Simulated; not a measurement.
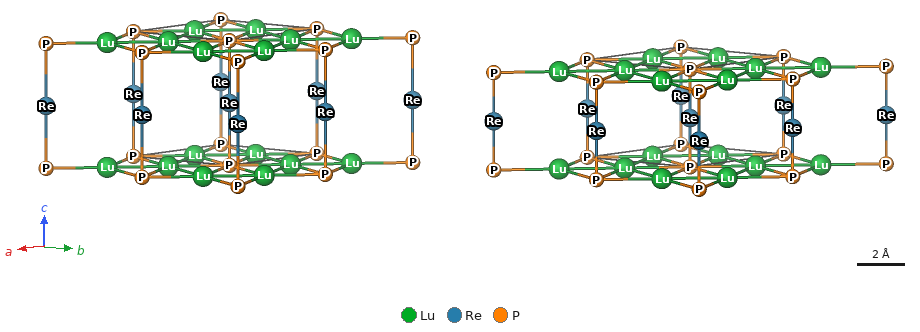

Two geometries of a crystal of Lu₂ReP (a generated structure, set up in P6/mmm) (coarse preliminary run), drawn at one scale. One is the start of a relaxation, the other its converged end. Style: ball-and-stick. Shown: the cell of the calculation, repeated 2 × 2 × 1 with one cell outlined, from a free direction.

The calculation used DFT PBE, scalar-relativistic, plane waves, PAW. Settings: plane-wave cutoff 420 eV; k-point mesh 6 × 6 × 4; occupations gaussian; smearing width 0.1 eV; no spin polarisation; cell and atoms relaxed; force threshold 0.04 eV/Å; at most 70 steps.

Q: Which geometry has the lower energy?

A: The right one is the relaxed one. After 7 accepted moves (8 points after the start) the energy has fallen by 4.260 eV per cell of the calculation. All forces vanish by symmetry, so only the cell relaxes. Pressure: −4.91 GPa at the start and 0.03 GPa at the end. At 1 point the geometry stayed and the basis and grid were re-selected for the new cell (energy shift of 1.4 meV per cell of the calculation at most each time). The atoms keep their places relative to the cell (all moves are under 0.005 Å). The volume changes by −10.4 %, with a = b 4.614 → 4.940 Å (+7.1 %), c 5.532 → 4.322 Å (−21.9 %). Near-neighbour distances that change, for instance: P–Re 2.766 → 2.161 Å, Lu–Lu 2.664 → 2.852 Å, Lu–P 2.664 → 2.852 Å. The space group stays P6/mmm (No. 191). The run took 64 s on 1 thread of Arm Neoverse V2, with other jobs on the host, peak memory 0.42 GiB.
